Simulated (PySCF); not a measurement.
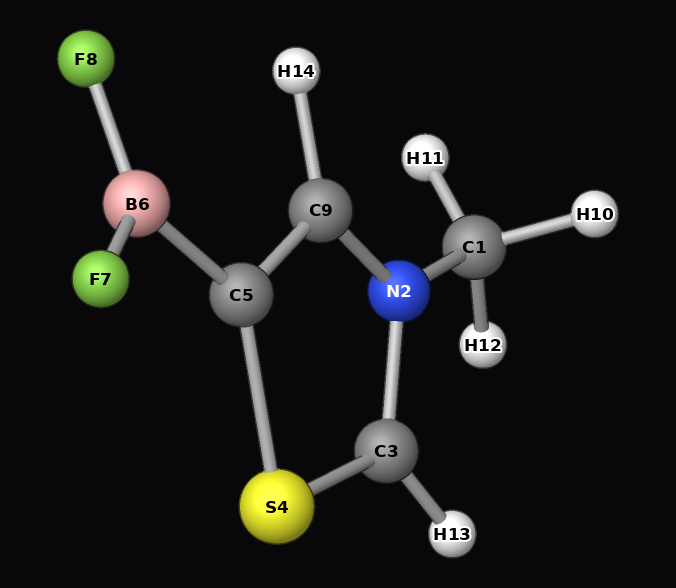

The questions are on isotropic NMR shieldings of the C atoms. State: charge +1, singlet. Geometry: a frame of a GFN2-xTB molecular-dynamics simulation, not a minimum. Level of theory: GIAO PBE0/pcSseg-1 NMR shielding, non-relativistic, gas phase (PySCF 2.14.0).

List the isotropic NMR shieldings of the C atoms.

```json
{"atom": "C1", "σ (ppm)": "146.2"}
{"atom": "C3", "σ (ppm)": "−6.5"}
{"atom": "C5", "σ (ppm)": "27.2"}
{"atom": "C9", "σ (ppm)": "26.1"}
```

Run time: the PBE0/pcSseg-1 NMR shielding run behind this (14 atoms in its input) took 70 s of wall time on one thread (processor not recorded).
